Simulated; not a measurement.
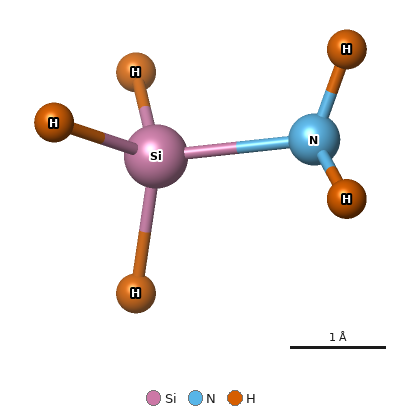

Fig. 1: The input geometry (ball-and-stick view, seen at a tilt).

Run report: SiNH5, molecular dynamics (part 1 of 5)

System: SiNH5.
Method: RKS PBE-D4/def2-SVP.

It belongs to a series of runs on one base structure; here: dynamics from the start.

Output:
```
Engine: dft, aarch64-unknown-linux-gnu
Functional definition: PBE
  parameter kappa = 0.804
  parameter beta = 0.06672455060314922
  exchange = pbe_x(kappa = kappa, mu = beta*pi^2/3)
  correlation = pbe_c(beta = beta)
658 factors; their error is unknown
mean field evaluation 1: about -9432.5960 eV, gradient 5.8e1 eV
mean field evaluation 2: about -9406.8100 eV, gradient 1.1e2 eV
mean field evaluation 4: about -9439.4680 eV, gradient 2.6e0 eV
mean field evaluation 8: about -9439.4961 eV, gradient 1.5e-2 eV
mean field evaluation 16: about -9439.4504 eV, gradient 7.0e-5 eV
mean field -9439.45041898 eV, -346.8934046083 hartree, gradient 7.0e-5 eV, S^2 0.000000; 0 other end points of the search recorded, 0 dependent functions left out
the calculation of the forces begins
reference -9439.45045083 eV, -346.8934057788 hartree; 13, 13 occupied and 44, 44 virtual orbitals, 658 factors
md step     0: t =     0.00 fs  T =   428.6 K (target 500.0 K)  F+E_penalty+E_count = -9439.53421327 eV  E_kin = 0.387780 eV  (23 SCF iters)
these checks for a lower state are left out or cut short: starts, cluster_reference, orbital_swaps, neighbouring_geometries, increment
658 factors; their error is unknown
mean field -9439.40423072 eV, -346.8917072210 hartree, gradient 2.1e-5 eV, S^2 0.000000; 0 other end points of the search recorded, 0 dependent functions left out
the calculation of the forces begins
reference -9439.40426267 eV, -346.8917083950 hartree; 13, 13 occupied and 44, 44 virtual orbitals, 658 factors
md step     1: t =     1.00 fs  T =   465.5 K (target 500.0 K)  F+E_penalty+E_count = -9439.48798495 eV  E_kin = 0.421229 eV  (26 SCF iters, 3 dispersion substeps)
[... from here on the SCF iterations and repeated set-up lines of each step are left out, up to the last step ...]
md step     2: t =     2.00 fs  T =   336.4 K (target 500.0 K)  F+E_penalty+E_count = -9439.39621254 eV  E_kin = 0.304415 eV  (26 SCF iters, 3 dispersion substeps)
md step     3: t =     3.00 fs  T =   280.0 K (target 500.0 K)  F+E_penalty+E_count = -9439.36591006 eV  E_kin = 0.253335 eV  (26 SCF iters, 3 dispersion substeps)
md step     4: t =     4.00 fs  T =   284.2 K (target 500.0 K)  F+E_penalty+E_count = -9439.37811019 eV  E_kin = 0.257162 eV  (26 SCF iters, 3 dispersion substeps)
md step     5: t =     5.00 fs  T =   271.8 K (target 500.0 K)  F+E_penalty+E_count = -9439.39086374 eV  E_kin = 0.245962 eV  (26 SCF iters, 3 dispersion substeps)
md step     6: t =     6.00 fs  T =   258.2 K (target 500.0 K)  F+E_penalty+E_count = -9439.37478079 eV  E_kin = 0.233640 eV  (26 SCF iters, 3 dispersion substeps)
md step     7: t =     7.00 fs  T =   160.5 K (target 500.0 K)  F+E_penalty+E_count = -9439.32131927 eV  E_kin = 0.145189 eV  (26 SCF iters, 3 dispersion substeps)
md step     8: t =     8.00 fs  T =   172.1 K (target 500.0 K)  F+E_penalty+E_count = -9439.28512519 eV  E_kin = 0.155705 eV  (26 SCF iters, 3 dispersion substeps)
md step     9: t =     9.00 fs  T =   255.0 K (target 500.0 K)  F+E_penalty+E_count = -9439.30659433 eV  E_kin = 0.230757 eV  (25 SCF iters, 3 dispersion substeps)
md step    10: t =    10.00 fs  T =   410.5 K (target 500.0 K)  F+E_penalty+E_count = -9439.37188544 eV  E_kin = 0.371388 eV  (25 SCF iters, 3 dispersion substeps)
md step    11: t =    11.00 fs  T =   377.6 K (target 500.0 K)  F+E_penalty+E_count = -9439.35074791 eV  E_kin = 0.341663 eV  (26 SCF iters, 3 dispersion substeps)
md step    12: t =    12.00 fs  T =   413.1 K (target 500.0 K)  F+E_penalty+E_count = -9439.31144220 eV  E_kin = 0.373777 eV  (26 SCF iters, 3 dispersion substeps)
md step    13: t =    13.00 fs  T =   481.4 K (target 500.0 K)  F+E_penalty+E_count = -9439.34448091 eV  E_kin = 0.435554 eV  (26 SCF iters, 3 dispersion substeps)
md step    14: t =    14.00 fs  T =   615.4 K (target 500.0 K)  F+E_penalty+E_count = -9439.42808789 eV  E_kin = 0.556800 eV  (26 SCF iters, 3 dispersion substeps)
md step    15: t =    15.00 fs  T =   476.8 K (target 500.0 K)  F+E_penalty+E_count = -9439.44079408 eV  E_kin = 0.431461 eV  (26 SCF iters, 3 dispersion substeps)
md step    16: t =    16.00 fs  T =   456.7 K (target 500.0 K)  F+E_penalty+E_count = -9439.39192828 eV  E_kin = 0.413202 eV  (26 SCF iters, 3 dispersion substeps)
md step    17: t =    17.00 fs  T =   474.4 K (target 500.0 K)  F+E_penalty+E_count = -9439.35510678 eV  E_kin = 0.429233 eV  (25 SCF iters, 3 dispersion substeps)
md step    18: t =    18.00 fs  T =   407.4 K (target 500.0 K)  F+E_penalty+E_count = -9439.37590984 eV  E_kin = 0.368617 eV  (25 SCF iters, 3 dispersion substeps)
md step    19: t =    19.00 fs  T =   389.9 K (target 500.0 K)  F+E_penalty+E_count = -9439.39625479 eV  E_kin = 0.352759 eV  (25 SCF iters, 3 dispersion substeps)
md step    20: t =    20.00 fs  T =   326.3 K (target 500.0 K)  F+E_penalty+E_count = -9439.35792017 eV  E_kin = 0.295280 eV  (26 SCF iters, 3 dispersion substeps)
md step    21: t =    21.00 fs  T =   221.6 K (target 500.0 K)  F+E_penalty+E_count = -9439.30553195 eV  E_kin = 0.200546 eV  (26 SCF iters, 3 dispersion substeps)
md step    22: t =    22.00 fs  T =   273.9 K (target 500.0 K)  F+E_penalty+E_count = -9439.28871775 eV  E_kin = 0.247816 eV  (26 SCF iters, 3 dispersion substeps)
md step    23: t =    23.00 fs  T =   331.5 K (target 500.0 K)  F+E_penalty+E_count = -9439.29538904 eV  E_kin = 0.299919 eV  (26 SCF iters, 3 dispersion substeps)
md step    24: t =    24.00 fs  T =   311.2 K (target 500.0 K)  F+E_penalty+E_count = -9439.27322937 eV  E_kin = 0.281589 eV  (26 SCF iters, 3 dispersion substeps)
md step    25: t =    25.00 fs  T =   290.8 K (target 500.0 K)  F+E_penalty+E_count = -9439.21358390 eV  E_kin = 0.263140 eV  (26 SCF iters, 3 dispersion substeps)
md step    26: t =    26.00 fs  T =   264.9 K (target 500.0 K)  F+E_penalty+E_count = -9439.14925201 eV  E_kin = 0.239693 eV  (26 SCF iters, 3 dispersion substeps)
md step    27: t =    27.00 fs  T =   255.3 K (target 500.0 K)  F+E_penalty+E_count = -9439.12590984 eV  E_kin = 0.231030 eV  (26 SCF iters, 3 dispersion substeps)
md step    28: t =    28.00 fs  T =   362.0 K (target 500.0 K)  F+E_penalty+E_count = -9439.15918293 eV  E_kin = 0.327562 eV  (26 SCF iters, 3 dispersion substeps)
md step    29: t =    29.00 fs  T =   568.1 K (target 500.0 K)  F+E_penalty+E_count = -9439.23612136 eV  E_kin = 0.514036 eV  (26 SCF iters, 3 dispersion substeps)
md step    30: t =    30.00 fs  T =   622.2 K (target 500.0 K)  F+E_penalty+E_count = -9439.30947834 eV  E_kin = 0.562952 eV  (26 SCF iters, 3 dispersion substeps)
md step    31: t =    31.00 fs  T =   501.3 K (target 500.0 K)  F+E_penalty+E_count = -9439.33327449 eV  E_kin = 0.453596 eV  (26 SCF iters, 3 dispersion substeps)
md step    32: t =    32.00 fs  T =   531.0 K (target 500.0 K)  F+E_penalty+E_count = -9439.33706388 eV  E_kin = 0.480473 eV  (25 SCF iters, 3 dispersion substeps)
md step    33: t =    33.00 fs  T =   490.6 K (target 500.0 K)  F+E_penalty+E_count = -9439.36213771 eV  E_kin = 0.443901 eV  (25 SCF iters, 3 dispersion substeps)
md step    34: t =    34.00 fs  T =   508.0 K (target 500.0 K)  F+E_penalty+E_count = -9439.38347301 eV  E_kin = 0.459646 eV  (25 SCF iters, 3 dispersion substeps)
md step    35: t =    35.00 fs  T =   543.8 K (target 500.0 K)  F+E_penalty+E_count = -9439.35300067 eV  E_kin = 0.492082 eV  (25 SCF iters, 3 dispersion substeps)
md step    36: t =    36.00 fs  T =   465.1 K (target 500.0 K)  F+E_penalty+E_count = -9439.27901451 eV  E_kin = 0.420804 eV  (26 SCF iters, 3 dispersion substeps)
md step    37: t =    37.00 fs  T =   321.1 K (target 500.0 K)  F+E_penalty+E_count = -9439.21841617 eV  E_kin = 0.290549 eV  (25 SCF iters, 3 dispersion substeps)
md step    38: t =    38.00 fs  T =   384.1 K (target 500.0 K)  F+E_penalty+E_count = -9439.21607705 eV  E_kin = 0.347530 eV  (26 SCF iters, 3 dispersion substeps)
md step    39: t =    39.00 fs  T =   464.2 K (target 500.0 K)  F+E_penalty+E_count = -9439.24595222 eV  E_kin = 0.420014 eV  (26 SCF iters, 3 dispersion substeps)
md step    40: t =    40.00 fs  T =   557.3 K (target 500.0 K)  F+E_penalty+E_count = -9439.24739954 eV  E_kin = 0.504269 eV  (26 SCF iters, 3 dispersion substeps)
md step    41: t =    41.00 fs  T =   417.3 K (target 500.0 K)  F+E_penalty+E_count = -9439.21866132 eV  E_kin = 0.377598 eV  (26 SCF iters, 3 dispersion substeps)
md step    42: t =    42.00 fs  T =   495.4 K (target 498.0 K)  F+E_penalty+E_count = -9439.22806231 eV  E_kin = 0.448207 eV  (25 SCF iters, 3 dispersion substeps)
md step    43: t =    43.00 fs  T =   456.6 K (target 494.1 K)  F+E_penalty+E_count = -9439.24560636 eV  E_kin = 0.413142 eV  (25 SCF iters, 3 dispersion substeps)
md step    44: t =    44.00 fs  T =   454.7 K (target 490.2 K)  F+E_penalty+E_count = -9439.24074623 eV  E_kin = 0.411392 eV  (25 SCF iters, 3 dispersion substeps)
md step    45: t =    45.00 fs  T =   499.1 K (target 486.3 K)  F+E_penalty+E_count = -9439.21700102 eV  E_kin = 0.451604 eV  (25 SCF iters, 3 dispersion substeps)
md step    46: t =    46.00 fs  T =   427.8 K (target 482.4 K)  F+E_penalty+E_count = -9439.18929223 eV  E_kin = 0.387067 eV  (27 SCF iters, 3 dispersion substeps)
md step    47: t =    47.00 fs  T =   379.3 K (target 478.4 K)  F+E_penalty+E_count = -9439.19160553 eV  E_kin = 0.343226 eV  (27 SCF iters, 3 dispersion substeps)
md step    48: t =    48.00 fs  T =   381.6 K (target 474.5 K)  F+E_penalty+E_count = -9439.20537249 eV  E_kin = 0.345241 eV  (26 SCF iters, 3 dispersion substeps)
md step    49: t =    49.00 fs  T =   449.7 K (target 470.6 K)  F+E_penalty+E_count = -9439.21248696 eV  E_kin = 0.406880 eV  (26 SCF iters, 3 dispersion substeps)
md step    50: t =    50.00 fs  T =   411.7 K (target 466.7 K)  F+E_penalty+E_count = -9439.18674858 eV  E_kin = 0.372537 eV  (26 SCF iters, 3 dispersion substeps)
md step    51: t =    51.00 fs  T =   360.1 K (target 462.8 K)  F+E_penalty+E_count = -9439.14556600 eV  E_kin = 0.325829 eV  (26 SCF iters, 3 dispersion substeps)
md step    52: t =    52.00 fs  T =   308.9 K (target 458.8 K)  F+E_penalty+E_count = -9439.16474784 eV  E_kin = 0.279509 eV  (26 SCF iters, 3 dispersion substeps)
md step    53: t =    53.00 fs  T =   343.5 K (target 454.9 K)  F+E_penalty+E_count = -9439.22913677 eV  E_kin = 0.310774 eV  (26 SCF iters, 3 dispersion substeps)
md step    54: t =    54.00 fs  T =   357.3 K (target 451.0 K)  F+E_penalty+E_count = -9439.26702773 eV  E_kin = 0.323324 eV  (26 SCF iters, 3 dispersion substeps)
md step    55: t =    55.00 fs  T =   416.9 K (target 447.1 K)  F+E_penalty+E_count = -9439.27778784 eV  E_kin = 0.377244 eV  (26 SCF iters, 3 dispersion substeps)
md step    56: t =    56.00 fs  T =   528.5 K (target 443.2 K)  F+E_penalty+E_count = -9439.28339309 eV  E_kin = 0.478227 eV  (26 SCF iters, 3 dispersion substeps)
md step    57: t =    57.00 fs  T =   431.9 K (target 439.2 K)  F+E_penalty+E_count = -9439.28161805 eV  E_kin = 0.390817 eV  (24 SCF iters, 3 dispersion substeps)
md step    58: t =    58.00 fs  T =   336.0 K (target 435.3 K)  F+E_penalty+E_count = -9439.25964862 eV  E_kin = 0.304038 eV  (26 SCF iters, 3 dispersion substeps)
md step    59: t =    59.00 fs  T =   371.7 K (target 431.4 K)  F+E_penalty+E_count = -9439.22505992 eV  E_kin = 0.336294 eV  (26 SCF iters, 3 dispersion substeps)
md step    60: t =    60.00 fs  T =   345.3 K (target 427.5 K)  F+E_penalty+E_count = -9439.17238685 eV  E_kin = 0.312452 eV  (26 SCF iters, 3 dispersion substeps)
md step    61: t =    61.00 fs  T =   325.4 K (target 423.6 K)  F+E_penalty+E_count = -9439.11645094 eV  E_kin = 0.294392 eV  (26 SCF iters, 3 dispersion substeps)
md step    62: t =    62.00 fs  T =   282.6 K (target 419.6 K)  F+E_penalty+E_count = -9439.07086142 eV  E_kin = 0.255728 eV  (26 SCF iters, 3 dispersion substeps)
md step    63: t =    63.00 fs  T =   334.0 K (target 415.7 K)  F+E_penalty+E_count = -9439.06957005 eV  E_kin = 0.302204 eV  (25 SCF iters, 3 dispersion substeps)
md step    64: t =    64.00 fs  T =   426.2 K (target 411.8 K)  F+E_penalty+E_count = -9439.12598150 eV  E_kin = 0.385667 eV  (25 SCF iters, 3 dispersion substeps)
md step    65: t =    65.00 fs  T =   478.6 K (target 407.9 K)  F+E_penalty+E_count = -9439.18275515 eV  E_kin = 0.433087 eV  (25 SCF iters, 3 dispersion substeps)
md step    66: t =    66.00 fs  T =   450.0 K (target 404.0 K)  F+E_penalty+E_count = -9439.20255148 eV  E_kin = 0.407205 eV  (25 SCF iters, 3 dispersion substeps)
md step    67: t =    67.00 fs  T =   540.4 K (target 400.0 K)  F+E_penalty+E_count = -9439.19498142 eV  E_kin = 0.488966 eV  (25 SCF iters, 3 dispersion substeps)
md step    68: t =    68.00 fs  T =   438.5 K (target 396.1 K)  F+E_penalty+E_count = -9439.17233529 eV  E_kin = 0.396779 eV  (25 SCF iters, 3 dispersion substeps)
md step    69: t =    69.00 fs  T =   422.3 K (target 392.2 K)  F+E_penalty+E_count = -9439.14528036 eV  E_kin = 0.382121 eV  (26 SCF iters, 3 dispersion substeps)
md step    70: t =    70.00 fs  T =   452.4 K (target 388.3 K)  F+E_penalty+E_count = -9439.11671075 eV  E_kin = 0.409344 eV  (25 SCF iters, 3 dispersion substeps)
md step    71: t =    71.00 fs  T =   443.4 K (target 384.4 K)  F+E_penalty+E_count = -9439.09966970 eV  E_kin = 0.401234 eV  (25 SCF iters, 3 dispersion substeps)
md step    72: t =    72.00 fs  T =   488.0 K (target 380.4 K)  F+E_penalty+E_count = -9439.10781747 eV  E_kin = 0.441590 eV  (26 SCF iters, 3 dispersion substeps)
md step    73: t =    73.00 fs  T =   546.3 K (target 376.5 K)  F+E_penalty+E_count = -9439.12327815 eV  E_kin = 0.494319 eV  (26 SCF iters, 3 dispersion substeps)
md step    74: t =    74.00 fs  T =   623.0 K (target 372.6 K)  F+E_penalty+E_count = -9439.13118546 eV  E_kin = 0.563692 eV  (25 SCF iters, 3 dispersion substeps)
md step    75: t =    75.00 fs  T =   635.3 K (target 368.7 K)  F+E_penalty+E_count = -9439.12384321 eV  E_kin = 0.574789 eV  (25 SCF iters, 3 dispersion substeps)
md step    76: t =    76.00 fs  T =   574.6 K (target 364.8 K)  F+E_penalty+E_count = -9439.10508776 eV  E_kin = 0.519949 eV  (24 SCF iters, 3 dispersion substeps)
md step    77: t =    77.00 fs  T =   608.5 K (target 360.8 K)  F+E_penalty+E_count = -9439.07810273 eV  E_kin = 0.550622 eV  (26 SCF iters, 3 dispersion substeps)
md step    78: t =    78.00 fs  T =   504.3 K (target 356.9 K)  F+E_penalty+E_count = -9439.05018609 eV  E_kin = 0.456265 eV  (26 SCF iters, 3 dispersion substeps)
md step    79: t =    79.00 fs  T =   527.5 K (target 353.0 K)  F+E_penalty+E_count = -9439.04363651 eV  E_kin = 0.477274 eV  (26 SCF iters, 3 dispersion substeps)
md step    80: t =    80.00 fs  T =   571.2 K (target 349.1 K)  F+E_penalty+E_count = -9439.07229996 eV  E_kin = 0.516853 eV  (25 SCF iters, 3 dispersion substeps)
md step    81: t =    81.00 fs  T =   601.5 K (target 345.2 K)  F+E_penalty+E_count = -9439.12924059 eV  E_kin = 0.544290 eV  (25 SCF iters, 3 dispersion substeps)
md step    82: t =    82.00 fs  T =   641.8 K (target 341.2 K)  F+E_penalty+E_count = -9439.18635076 eV  E_kin = 0.580744 eV  (25 SCF iters, 3 dispersion substeps)
md step    83: t =    83.00 fs  T =   611.0 K (target 337.3 K)  F+E_penalty+E_count = -9439.20237014 eV  E_kin = 0.552863 eV  (26 SCF iters, 3 dispersion substeps)
md step    84: t =    84.00 fs  T =   501.2 K (target 333.4 K)  F+E_penalty+E_count = -9439.18455665 eV  E_kin = 0.453492 eV  (26 SCF iters, 3 dispersion substeps)
md step    85: t =    85.00 fs  T =   428.3 K (target 329.5 K)  F+E_penalty+E_count = -9439.17228360 eV  E_kin = 0.387538 eV  (25 SCF iters, 3 dispersion substeps)
md step    86: t =    86.00 fs  T =   388.0 K (target 325.6 K)  F+E_penalty+E_count = -9439.17458841 eV  E_kin = 0.351028 eV  (26 SCF iters, 3 dispersion substeps)
md step    87: t =    87.00 fs  T =   337.3 K (target 321.6 K)  F+E_penalty+E_count = -9439.17797232 eV  E_kin = 0.305157 eV  (26 SCF iters, 3 dispersion substeps)
md step    88: t =    88.00 fs  T =   360.0 K (target 317.7 K)  F+E_penalty+E_count = -9439.18516900 eV  E_kin = 0.325729 eV  (26 SCF iters, 3 dispersion substeps)
md step    89: t =    89.00 fs  T =   331.1 K (target 313.8 K)  F+E_penalty+E_count = -9439.18991884 eV  E_kin = 0.299574 eV  (26 SCF iters, 3 dispersion substeps)
md step    90: t =    90.00 fs  T =   364.0 K (target 309.9 K)  F+E_penalty+E_count = -9439.20608855 eV  E_kin = 0.329348 eV  (26 SCF iters, 3 dispersion substeps)
md step    91: t =    91.00 fs  T =   430.2 K (target 306.0 K)  F+E_penalty+E_count = -9439.21712506 eV  E_kin = 0.389245 eV  (26 SCF iters, 3 dispersion substeps)
md step    92: t =    92.00 fs  T =   393.3 K (target 302.0 K)  F+E_penalty+E_count = -9439.20530892 eV  E_kin = 0.355825 eV  (26 SCF iters, 3 dispersion substeps)
md step    93: t =    93.00 fs  T =   387.7 K (target 298.1 K)  F+E_penalty+E_count = -9439.20710257 eV  E_kin = 0.350825 eV  (26 SCF iters, 3 dispersion substeps)
md step    94: t =    94.00 fs  T =   385.7 K (target 294.2 K)  F+E_penalty+E_count = -9439.23233485 eV  E_kin = 0.349009 eV  (26 SCF iters, 3 dispersion substeps)
md step    95: t =    95.00 fs  T =   392.9 K (target 290.3 K)  F+E_penalty+E_count = -9439.27397946 eV  E_kin = 0.355502 eV  (24 SCF iters, 3 dispersion substeps)
md step    96: t =    96.00 fs  T =   413.5 K (target 286.4 K)  F+E_penalty+E_count = -9439.32262437 eV  E_kin = 0.374115 eV  (26 SCF iters, 3 dispersion substeps)
md step    97: t =    97.00 fs  T =   532.2 K (target 282.4 K)  F+E_penalty+E_count = -9439.37095696 eV  E_kin = 0.481587 eV  (25 SCF iters, 3 dispersion substeps)
md step    98: t =    98.00 fs  T =   571.5 K (target 278.5 K)  F+E_penalty+E_count = -9439.38905581 eV  E_kin = 0.517122 eV  (25 SCF iters, 3 dispersion substeps)
md step    99: t =    99.00 fs  T =   535.9 K (target 274.6 K)  F+E_penalty+E_count = -9439.36986337 eV  E_kin = 0.484856 eV  (25 SCF iters, 3 dispersion substeps)
md step   100: t =   100.00 fs  T =   457.1 K (target 270.7 K)  F+E_penalty+E_count = -9439.32875970 eV  E_kin = 0.413554 eV  (26 SCF iters, 3 dispersion substeps)
md step   101: t =   101.00 fs  T =   395.8 K (target 266.8 K)  F+E_penalty+E_count = -9439.28189494 eV  E_kin = 0.358124 eV  (26 SCF iters, 3 dispersion substeps)
md step   102: t =   102.00 fs  T =   371.7 K (target 262.8 K)  F+E_penalty+E_count = -9439.23284935 eV  E_kin = 0.336323 eV  (26 SCF iters, 3 dispersion substeps)
md step   103: t =   103.00 fs  T =   433.7 K (target 258.9 K)  F+E_penalty+E_count = -9439.18390068 eV  E_kin = 0.392447 eV  (26 SCF iters, 3 dispersion substeps)
md step   104: t =   104.00 fs  T =   375.4 K (target 255.0 K)  F+E_penalty+E_count = -9439.14925678 eV  E_kin = 0.339669 eV  (26 SCF iters, 3 dispersion substeps)
md step   105: t =   105.00 fs  T =   399.1 K (target 251.1 K)  F+E_penalty+E_count = -9439.15655057 eV  E_kin = 0.361099 eV  (26 SCF iters, 3 dispersion substeps)
md step   106: t =   106.00 fs  T =   332.4 K (target 247.2 K)  F+E_penalty+E_count = -9439.16680764 eV  E_kin = 0.300791 eV  (26 SCF iters, 3 dispersion substeps)
md step   107: t =   107.00 fs  T =   366.3 K (target 243.2 K)  F+E_penalty+E_count = -9439.15431175 eV  E_kin = 0.331477 eV  (26 SCF iters, 3 dispersion substeps)
md step   108: t =   108.00 fs  T =   348.0 K (target 239.3 K)  F+E_penalty+E_count = -9439.14129932 eV  E_kin = 0.314864 eV  (26 SCF iters, 3 dispersion substeps)
md step   109: t =   109.00 fs  T =   347.4 K (target 235.4 K)  F+E_penalty+E_count = -9439.14685910 eV  E_kin = 0.314351 eV  (26 SCF iters, 3 dispersion substeps)
md step   110: t =   110.00 fs  T =   409.9 K (target 231.5 K)  F+E_penalty+E_count = -9439.19389493 eV  E_kin = 0.370887 eV  (25 SCF iters, 3 dispersion substeps)
md step   111: t =   111.00 fs  T =   385.0 K (target 227.6 K)  F+E_penalty+E_count = -9439.26084841 eV  E_kin = 0.348325 eV  (25 SCF iters, 3 dispersion substeps)
```

Timing: the PBE-D4/def2-SVP dynamics run behind this (7 atoms in its input) needed 2.5 min of wall time on one thread of Arm Neoverse V2, with a peak memory of 0.092 GiB. Command: `dft run input.yaml --threads 1 --pin off --max-ram 2048MiB --backend cpu --events-out ev --progress --plain --runs-dir out`. The host was shared, and the program was a development build.
